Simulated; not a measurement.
CH5F2OSi···H3Si···H···F

Input

```
crystal:
  periodic: [false, false, false]
  atoms:
    - {symbol: Si, position_ang: [-0.596671, 0.490006, -0.314331]}
    - {symbol: Si, position_ang: [1.470952, -0.585084, -1.474392]}
    - {symbol: F, position_ang: [-1.950008, 0.369032, -1.163352]}
    - {symbol: F, position_ang: [0.094024, 1.652754, -1.226103]}
    - {symbol: C, position_ang: [-0.792533, 1.355432, 1.307195]}
    - {symbol: H, position_ang: [-0.140446, -1.424111, 0.981800]}
    - {symbol: O, position_ang: [-0.954975, -1.272194, 0.307468]}
    - {symbol: H, position_ang: [1.057854, -0.522086, 0.229426]}
    - {symbol: F, position_ang: [1.088747, -1.133861, 1.363807]}
    - {symbol: H, position_ang: [2.532531, 0.413817, -1.713445]}
    - {symbol: H, position_ang: [2.022145, -1.953405, -1.314235]}
    - {symbol: H, position_ang: [0.478720, -0.612058, -2.581794]}
    - {symbol: H, position_ang: [-1.586515, 0.918127, 1.915689]}
    - {symbol: H, position_ang: [-1.025582, 2.405535, 1.120786]}
    - {symbol: H, position_ang: [0.134007, 1.304280, 1.881582]}
    - {symbol: H, position_ang: [-1.832350, -1.406085, 0.679899]}
basis:
  gaussian: {orbitals: def2-TZVPP}
hamiltonian: {xc: pbe0, dispersion: d4}
output: {orbitals: {seedname: orbitals}}
```

Launched as:

```sh
dft run in.yaml --threads 4 --pin off --events-out ev --progress --plain --max-ram 46080MiB --backend cuda --devices 0, --max-vram 37GiB
```

A transition-state structure; geometry: PBE0-D4/def2-TZVP.

Computed with an electronic-structure code, RKS PBE0-D4/def2-TZVPP.

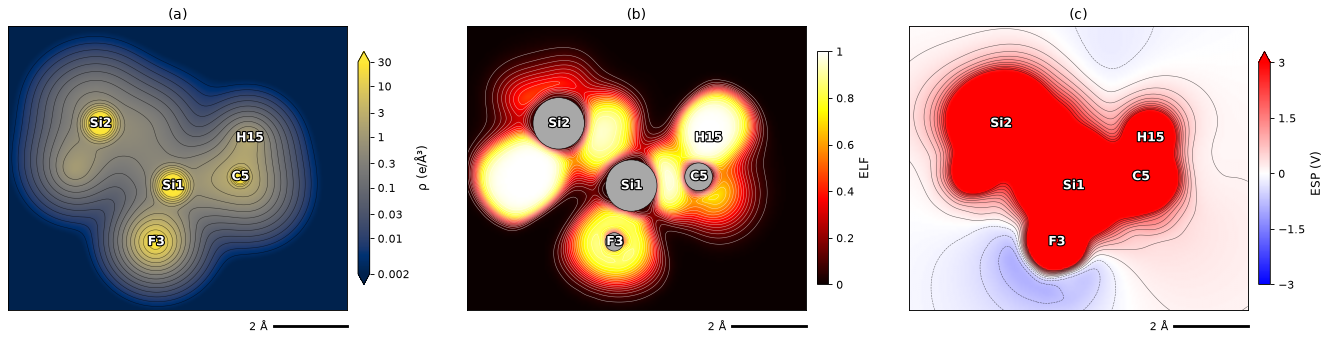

Figure 1. (a) electron density; (b) ELF; (c) electrostatic potential on the plane of atoms F3, Si1 and C5. Grey discs cover the atomic cores in the ELF map.

### What does the map show?

- Atoms in the plane: Si, F, C and H.
- Si–F (1.60 Å): ρ at the midpoint is about 1.2 e/Å³; the ELF peaks at about 0.85 in the valence shell of F, 0.6 Å from its nucleus, and is about 0.55 at the midpoint.
- C–Si (1.85 Å): ρ is about 1 e/Å³ halfway; the ELF peaks at about 0.95 between the atoms (a covalent bond).
- C–H (1.09 Å): the density is about 2 e/Å³ at the midpoint; the ELF climbs to about 1 towards the hydrogen, as it does in any bond to H; a covalent bond by its length.
- The ELF also peaks beside F3, away from the bonds: lone-pair regions.
- Outside the dense part of the complex the potential is most negative (−0.9 V) near F3.

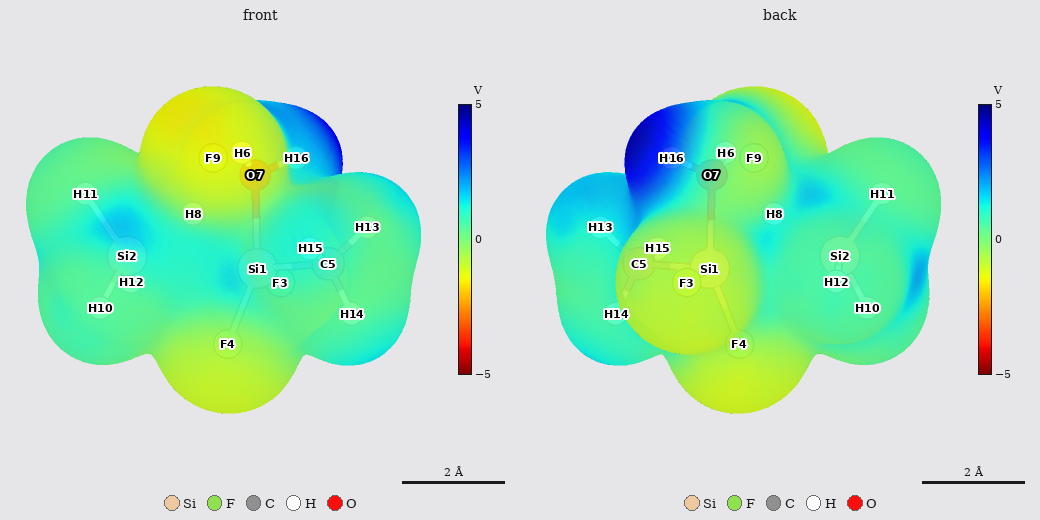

Figure 2. The electrostatic potential painted on the density surface at 0.004 e/bohr³, seen from the front and from behind; the colour scale runs from red (negative) to blue (positive).

### Describe the electrostatic potential map.

The most negative region (about −1.5 V) lies over F9, the most positive (about +4.4 V) over H16.

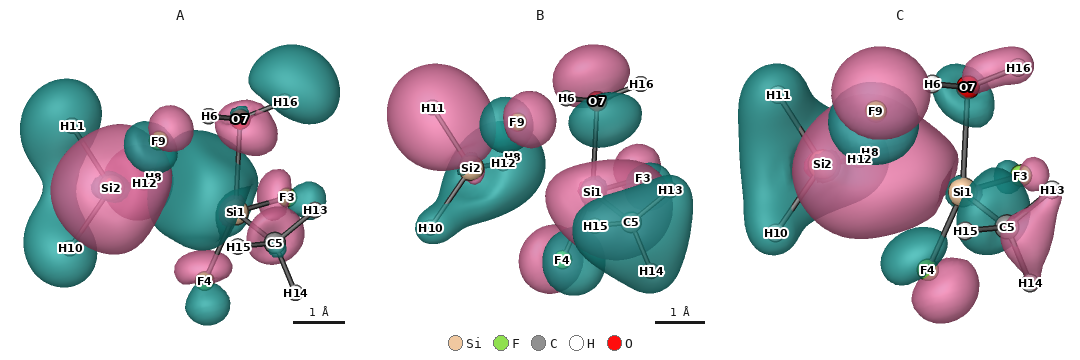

Figure 3. Three frontier orbitals at ±0.08 Å⁻³ᐟ² (teal and pink are the two phases), in no order.

### Order the three orbitals by energy and name them.

B is the HOMO−1 (−9.67 eV). It lies mainly on C5 (about 25 %), Si2 (about 10 %), Si1 (about 10 %), F4 (about 10 %), O7 (about 10 %) and H11 (about 10 %). C is the HOMO (−8.15 eV). Its weight (Hirshfeld) is mainly on Si2 (about 25 %), F9 (about 25 %), Si1 (about 15 %), H8 (about 10 %) and F4 (about 5 %). A is the LUMO (−0.73 eV). Its weight (Hirshfeld) is mainly on Si2 (about 25 %), Si1 (about 25 %) and H8 (about 10 %).

### What is the HOMO–LUMO gap?

7.42 eV between the orbital energies.

The PBE0-D4/def2-TZVPP run behind this (16 atoms in its input) took 2.3 s of wall time on one NVIDIA H100 GPU, with 4 threads of AMD EPYC 7R13. The host and GPU were shared, so the time is rough. The program was a development build.
